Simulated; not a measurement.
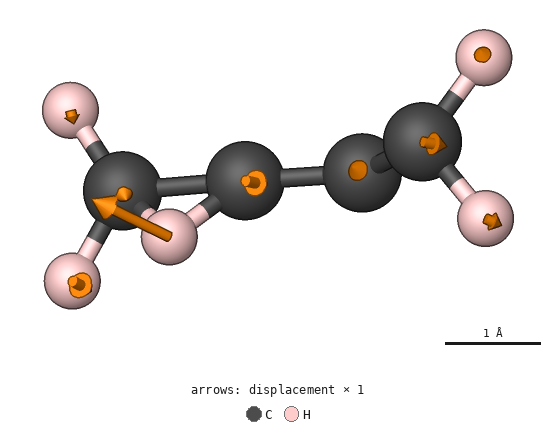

This is a relaxation of C$_{4}$H$_{5}$ (charge −1). The starting structure is drawn; orange arrows show the displacements, at their true length. The two geometries are superimposed by the best rigid fit.

A ball-and-stick model, seen at a tilt.



Theory: RKS PBE-D4/def2-SVPD. Set-up: force threshold 0.03 eV/Å; at most 250 steps.

### Atoms of which element are displaced furthest, and by how much?

Hydrogen: up to 1.03 Å, against 0.46 Å for carbon.

### Describe the change and its energy.

The largest move after the best rigid fit is that of an H atom, 1.03 Å. Largest moves by element: H 1.03 Å, C 0.46 Å. Among the contacts that change: C–H 1.060 → 2.227 Å, C–C 1.348 → 1.499 Å, C–C 1.489 → 1.364 Å, C–H 1.018 → 1.127 Å. Bonds break: C–H (1.06 → 2.23 Å). Among the angles between lasting bonds that change: C–C–H 50.9° → 115.3°, C–C–C 176.3° → 128.8°, C–C–C 128.5° → 175.7°. Over 15 accepted moves (18 points after the start) the energy falls by 144.2 kcal/mol. The largest force component goes from 8.5 to 0.028 eV/Å. The line search rejected the trial steps at points 8, 11, 13 of the run, counted from 0. The forces were under the threshold at step 14 (counted from 0), but the run went on from there.

Time and hardware: the run behind this (9 atoms in its input) took 13 s of wall time on 2 threads of AMD EPYC 9B45. The command was `dft run in.yaml --threads 2 --pin off --events-out ev --progress --plain --max-ram 4352MiB`. The host was shared with other jobs. The program was a development build.
